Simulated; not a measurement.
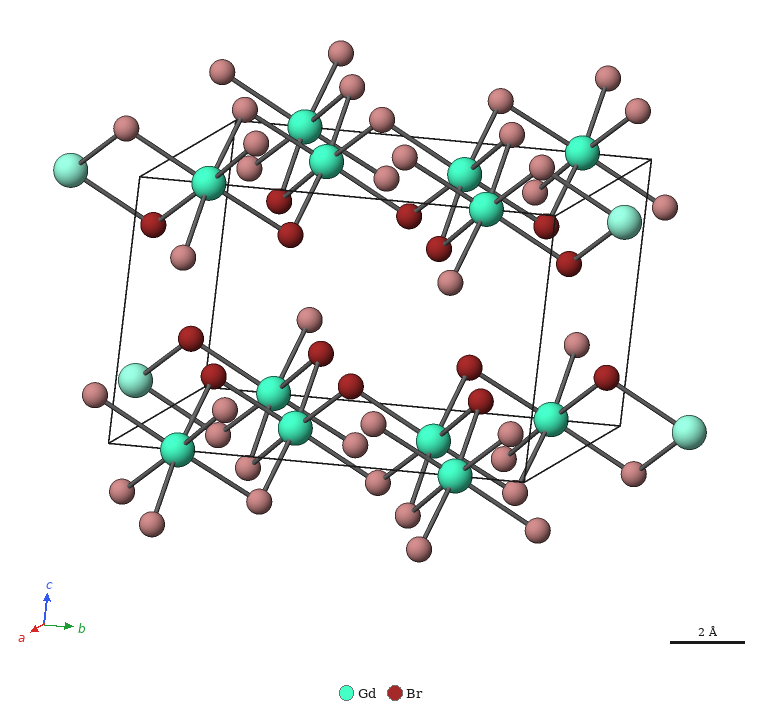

Fig. 1: The structure (ball-and-stick view of the cell 2 times as large as that of the calculation, set on its symmetry axes, seen slightly off an axis; neighbours outside the cell are drawn fainter). An atom can appear more than once, as a periodic image. Near neighbours in the periodic cell (some may lie outside the picture): Gd has 6 Br at 2.73 to 2.74 Å; Br has 2 Gd at 2.73 to 2.74 Å.

# Run report: GdBr3, single-point calculation (part 1 of 2)

GdBr3 (C2/m, 8 atoms in the cell), computed with DFT PBE, scalar-relativistic, plane waves, PAW, spin-polarised.

The structure was built on a prototype by a generator; it need not be a known phase. Figures and captions count atoms from 1; the log counts them from 0 in places.

### Input file
```yaml
crystal:
  lattice:
    - [3.49701479, -6.05147943, 0.0]
    - [3.49701479, 6.05147943, 0.0]
    - [-2.27693989, 0.0, 6.9050375]
  atoms:
    - { symbol: Gd, position: [0.8338, 0.1662, 0.0], spin: 7.0 }
    - { symbol: Gd, position: [0.1662, 0.8338, 0.0], spin: 7.0 }
    - { symbol: Br, position: [0.2147, 0.2147, 0.2263] }
    - { symbol: Br, position: [0.7853, 0.7853, 0.7737] }
    - { symbol: Br, position: [0.93049, 0.57311, 0.2248] }
    - { symbol: Br, position: [0.42689, 0.06951, 0.7752] }
    - { symbol: Br, position: [0.06951, 0.42689, 0.7752] }
    - { symbol: Br, position: [0.57311, 0.93049, 0.2248] }
basis:
  ecutwfc: 420
kpoints:
  mp_grid: { grid: [4, 4, 4] }
hamiltonian:
  xc: pbe
scf:
  occupations: { method: gaussian, width: 0.1 }
  lower_state_search: "off"
output:
  forces: true
  stress: true
  eigenvalues: true
  populations: true
  hubbard: { sites: [{ species: Gd, l: f }] }
magnetization:
  spin_polarized: true
```

Launch command:
```bash
dft run input.yaml --threads 8 --pin off --max-ram 14336MiB --backend cpu --events-out ev --progress --plain --runs-dir out
```

### What the program printed
```
Gd: projections on atomic orbitals take those of the free atom [Kr 4d10] 4f7 5s2 5p6 5d1 6s2, of charge +0.00 (hamiltonian.pseudopotentials.projection_atoms); the dataset's partial waves leave at most 2.5e-4 of an orbital's norm unspanned inside its sphere
Engine: dft, aarch64-unknown-linux-gnu
Pseudopotentials: kind: paw
Pseudopotential: Gd, paw, valence charge 18, recommended cutoff 420 eV (normal), Gd.paw
Pseudopotential: Br, paw, valence charge 7, recommended cutoff 420 eV (normal), Br.paw
Functional definition: PBE
  parameter kappa = 0.804
  parameter beta = 0.06672455060314922
  exchange = pbe_x(kappa = kappa, mu = beta*pi^2/3)
  correlation = pbe_c(beta = beta)
Crystal: 8 atoms, lattice volume = 292.250 Å³
Basis set: ecut = 420 eV, 5737 PW (Γ), exchange–correlation on 96×96×100 points (8 copies of the dense FFT grid, shifted against one another)
Bands: 56, of which v1, the nominal top of the filled ones, is band 39 counted from 1 (38 counted from 0)
Symmetry: 4 space group operations
Space group: C2/m (ITA 12), of the structure as read, at distance tolerance 6.6e-5 Å
Magnetic group: BNS 12.58 (UNI 65), of the structure as read, at distance tolerance 6.6e-5 Å
k-points: 24 of 64
Non-local potential: Gd, projectors of the file, l = 0: 3, l = 1: 2, l = 2: 2, l = 3: 3
Non-local potential: Br, projectors of the file, l = 0: 2, l = 1: 2, l = 2: 2
PAW form: soft (Blöchl's): semilocal exchange-correlation on the pseudo side does not see the compensation charge
PAW one-centre angular grid: Gd, 590 points (default); XC on 64 Gauss nodes
PAW one-centre angular grid: Br, 110 points (default); XC on 64 Gauss nodes
Initial density: superposition of atomic densities (chi_scale 0.1, normalization cell, long waves kept (reshape's long-wave potential 0.09 eV rms))
Starting moments: Σ|m| = 14 μB on 2 of 8 sites
Initial wavefunctions: pseudopotential atomic-orbital guess
Functional: x = pbe(κ = 0.804, μ = 0.2195149727645171), c = pbe(β = 0.06672455060314922)
SCF iter   1: F=—  HF=-35428.974789 eV  |F-HF|=—  |Δ(HF+E_count)|=         —  Δρ=4.00e-1 (↑1.39e-1 ↓4.00e-1)  dr2=1.21e3  dr2_m=5.29e1  M=1.300 μB ∫|m|=1.648 μB  β_m=0.02  ethr=3.10e-3  ⟨swp⟩=9.1  Hψ=12299  notcnv=0
Mixer restart at iter 1: flushing history
preconditioner: auto → Kerker (q_TF=auto, 2.189 Å⁻¹)  [metal: Δε(μ)=0.012 eV  Ē_g=8.057 eV  σ=0.100 eV  W_gap=0.07  n_scr=58 (ndim 8)  ℏωp=17.1 eV  f_vac=0.128  D(μ)=9.43/eV (n_scr^D=76)]
spin=Collinear: Kerker preconditioning applied to the charge; magnetization (m = ρ↑ − ρ↓) channel mixes plain (no charge-response kernel on spin).
SCF iter   2: F=—  HF=-35398.679763 eV  |F-HF|=—  |Δ(HF+E_count)|=    3.03e1  Δρ=3.62e-1 (↑1.29e-1 ↓3.62e-1)  dr2=1.03e3  dr2_m=4.35e1  M=1.582 μB ∫|m|=1.860 μB  β_m=0.03  ethr=3.10e-3  ⟨swp⟩=2.5  Hψ=5407  notcnv=0  defer=402
Mixer restart at iter 2: flushing history
SCF iter   3: F=—  HF=-35379.357135 eV  |F-HF|=—  |Δ(HF+E_count)|=    1.93e1  Δρ=1.13e-1 (↑1.13e-1 ↓7.48e-2)  dr2=6.84e1  dr2_m=1.97e1  M=13.003 μB ∫|m|=13.006 μB  β_m=0.71  ethr=3.10e-3  ⟨swp⟩=4.0  Hψ=5929  notcnv=0  defer=499
Mixer restart at iter 3: flushing history
SCF iter   4: F=—  HF=-35377.256996 eV  |F-HF|=—  |Δ(HF+E_count)|=    2.10e0  Δρ=9.80e-2 (↑5.72e-2 ↓9.80e-2)  dr2=1.11e1  dr2_m=1.54e1  M=14.000 μB ∫|m|=14.132 μB  β_m=0.38  ethr=3.10e-3  ⟨swp⟩=4.6  Hψ=6628  notcnv=0  defer=192
Mixer restart at iter 4: flushing history
SCF iter   5: F=—  HF=-35374.335989 eV  |F-HF|=—  |Δ(HF+E_count)|=    2.92e0  Δρ=6.40e-2 (↑3.72e-2 ↓6.40e-2)  dr2=9.38e0  dr2_m=6.27e0  M=14.000 μB ∫|m|=14.036 μB  β_m=0.75  ethr=3.10e-3  ⟨swp⟩=2.1  Hψ=5264  notcnv=0  defer=192
Mixer restart at iter 5: flushing history
SCF iter   6: F=—  HF=-35372.314319 eV  |F-HF|=—  |Δ(HF+E_count)|=    2.02e0  Δρ=2.14e-2 (↑1.48e-2 ↓2.14e-2)  dr2=7.75e0  dr2_m=4.56e-1  M=14.000 μB ∫|m|=14.002 μB  β_m=1.00  ethr=3.10e-3  ⟨swp⟩=2.5  Hψ=5244  notcnv=0  defer=192
SCF iter   7: F=—  HF=-35374.269883 eV  |F-HF|=—  |Δ(HF+E_count)|=    1.96e0  Δρ=1.34e-2 (↑8.07e-3 ↓1.34e-2)  dr2=2.81e0  dr2_m=8.35e-2  M=14.000 μB ∫|m|=14.009 μB  β_m=0.30  ethr=3.10e-3  ⟨swp⟩=3.0  Hψ=4998  notcnv=0  defer=191
Mixer restart at iter 7: flushing history
spin-set hold released at iteration 7 (site moments contracting): the magnetisation degrees of freedom join the quasi-Newton model from the next iteration; the mixer history was flushed
SCF iter   8: F=—  HF=-35376.436063 eV  |F-HF|=—  |Δ(HF+E_count)|=    2.17e0  Δρ=8.87e-3 (↑6.19e-3 ↓8.87e-3)  dr2=1.98e0  dr2_m=4.34e-2  M=14.000 μB ∫|m|=14.006 μB  β_m=0.65  ethr=3.10e-3  ⟨swp⟩=2.0  Hψ=3364  notcnv=0  defer=191
SCF iter   9: F=—  HF=-35378.652063 eV  |F-HF|=—  |Δ(HF+E_count)|=    2.22e0  Δρ=8.25e-3 (↑7.09e-3 ↓8.25e-3)  dr2=7.49e-1  dr2_m=4.43e-3  M=14.000 μB ∫|m|=14.082 μB  β_m=0.53  ethr=2.54e-3  ⟨swp⟩=3.7  Hψ=5772  notcnv=0  defer=203
SCF iter  10: F=—  HF=-35378.375891 eV  |F-HF|=—  |Δ(HF+E_count)|=   2.76e-1  Δρ=3.06e-3 (↑1.86e-3 ↓3.06e-3)  dr2=2.47e-1  dr2_m=2.84e-3  M=14.000 μB ∫|m|=14.041 μB  β_m=0.77  ethr=9.60e-4  ⟨swp⟩=3.0  Hψ=5450  notcnv=0  defer=333
SCF iter  11: F=—  HF=-35378.350662 eV  |F-HF|=—  |Δ(HF+E_count)|=   2.52e-2  Δρ=2.23e-3 (↑8.42e-4 ↓2.23e-3)  dr2=7.91e-2  dr2_m=2.71e-3  M=14.000 μB ∫|m|=14.038 μB  β_m=0.88  ethr=3.16e-4  ⟨swp⟩=2.6  Hψ=4620  notcnv=0  defer=333
SCF iter  12: F=—  HF=-35378.357577 eV  |F-HF|=—  |Δ(HF+E_count)|=   6.91e-3  Δρ=6.67e-4 (↑6.20e-4 ↓6.67e-4)  dr2=3.16e-2  dr2_m=8.43e-6  M=14.000 μB ∫|m|=14.041 μB  β_m=0.94  ethr=1.01e-4  ⟨swp⟩=2.0  Hψ=3743  notcnv=0  defer=333
SCF iter  13: F=—  HF=-35378.361927 eV  |F-HF|=—  |Δ(HF+E_count)|=   4.35e-3  Δρ=1.66e-4 (↑1.66e-4 ↓1.60e-4)  dr2=9.68e-4  dr2_m=9.68e-6  M=14.000 μB ∫|m|=14.044 μB  β_m=0.97  ethr=4.05e-5  ⟨swp⟩=2.0  Hψ=3483  notcnv=0  defer=333
SCF iter  14: F=—  HF=-35378.362937 eV  |F-HF|=—  |Δ(HF+E_count)|=   1.01e-3  Δρ=1.22e-4 (↑8.77e-5 ↓1.22e-4)  dr2=3.75e-4  dr2_m=2.87e-6  M=14.000 μB ∫|m|=14.045 μB  β_m=0.99  ethr=1.24e-6  ⟨swp⟩=2.0  Hψ=4174  notcnv=0  defer=333
SCF iter  15: F=—  HF=-35378.363155 eV  |F-HF|=—  |Δ(HF+E_count)|=   2.18e-4  Δρ=7.87e-5 (↑3.26e-5 ↓7.87e-5)  dr2=6.78e-5  dr2_m=3.15e-6  M=14.000 μB ∫|m|=14.044 μB  β_m=0.99  ethr=4.81e-7  ⟨swp⟩=2.0  Hψ=3392  notcnv=0  defer=333
SCF iter  16: F=—  HF=-35378.363174 eV  |F-HF|=—  |Δ(HF+E_count)|=   1.87e-5  Δρ=1.41e-5 (↑1.41e-5 ↓1.40e-5)  dr2=7.36e-6  dr2_m=1.09e-8  M=14.000 μB ∫|m|=14.044 μB  β_m=1.00  ethr=8.70e-8  ⟨swp⟩=2.0  Hψ=4441  notcnv=0  defer=333
SCF iter  17: F=—  HF=-35378.363182 eV  |F-HF|=—  |Δ(HF+E_count)|=   8.38e-6  Δρ=6.56e-6 (↑4.77e-6 ↓6.56e-6)  dr2=8.25e-7  dr2_m=1.29e-8  M=14.000 μB ∫|m|=14.044 μB  β_m=1.00  ethr=9.43e-9  ⟨swp⟩=2.0  Hψ=3250  notcnv=0  defer=333
iter 18 met the thresholds in force, and the SCF goes on: an eigenvalue changes by 0.26 meV, over its tolerance of 0.06 meV (output.eigenvalues, Limitations)
SCF iter  18: F=-35378.363184 eV  HF=-35378.363184 eV  |F-HF|=8.68e-8  |Δ(HF+E_count)|=   1.26e-6  Δρ=1.72e-6 (↑1.72e-6 ↓1.59e-6)  dr2=5.73e-8  dr2_m=3.25e-10  M=14.000 μB ∫|m|=14.044 μB  β_m=1.00  ethr=1.28e-10  ⟨swp⟩=14.0  Hψ=15787  notcnv=0
iter 19 met the thresholds in force, and the SCF goes on: an eigenvalue changes by 0.34 meV, over its tolerance of 0.07 meV (output.eigenvalues, Limitations)
SCF iter  19: F=-35378.363184 eV  HF=-35378.363184 eV  |F-HF|=4.22e-10  |Δ(HF+E_count)|=   1.01e-7  Δρ=7.36e-7 (↑7.36e-7 ↓5.80e-7)  dr2=1.21e-8  dr2_m=5.42e-11  M=14.000 μB ∫|m|=14.044 μB  β_m=1.00  ethr=7.35e-11  ⟨swp⟩=2.5  Hψ=8064  notcnv=0
Mixer restart at iter 19: flushing history
SCF iter  20: F=-35378.363184 eV  HF=-35378.363184 eV  |F-HF|=5.55e-8  |Δ(HF+E_count)|=   2.26e-8  Δρ=1.69e-6 (↑1.39e-6 ↓1.69e-6)  dr2=3.90e-8  dr2_m=1.45e-10  M=14.000 μB ∫|m|=14.044 μB  ethr=1.55e-11  ⟨swp⟩=2.0  Hψ=8042  notcnv=0
SCF 1 converged in 20 iterations: F = -35378.363184 eV  dr2 = 3.90e-8
  greatest PAW one-centre occupation: 0.999 electrons in one spin orbital (limit 2), on the Gd atom at site 1 (counted from 0), in its partial waves of l = 0
```

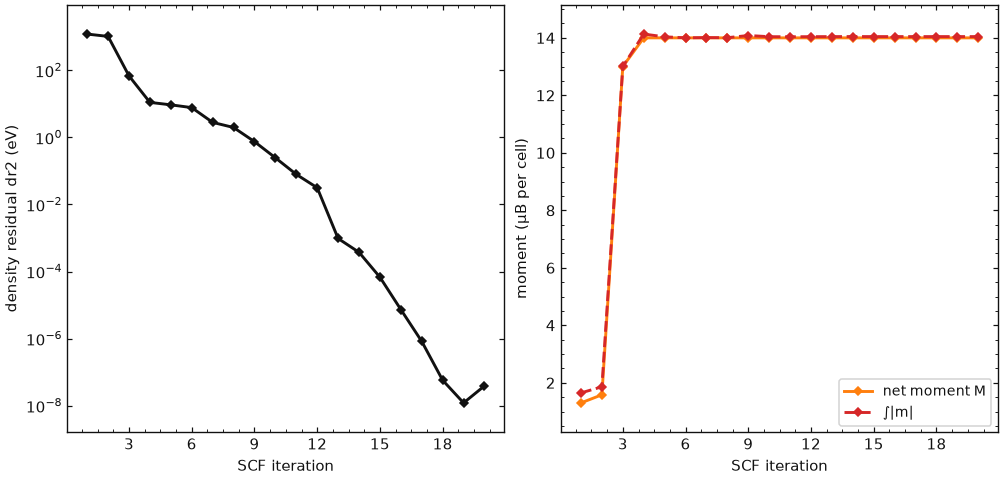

Fig. 2: Convergence of the self-consistent field: density residual dr2 and magnetic moment against the SCF iteration. The residual comes down, with one marked jump up, by a factor of about 3, at step 20. The net moment goes from 1.3 to 14.0 μB per cell.

Run time: the PBE single point behind this (8 atoms in its input) took 19 s of wall time on 8 threads of Arm Neoverse V1, with a peak memory of 1.4 GiB. The host was shared, so the time is rough. The program was a development build.
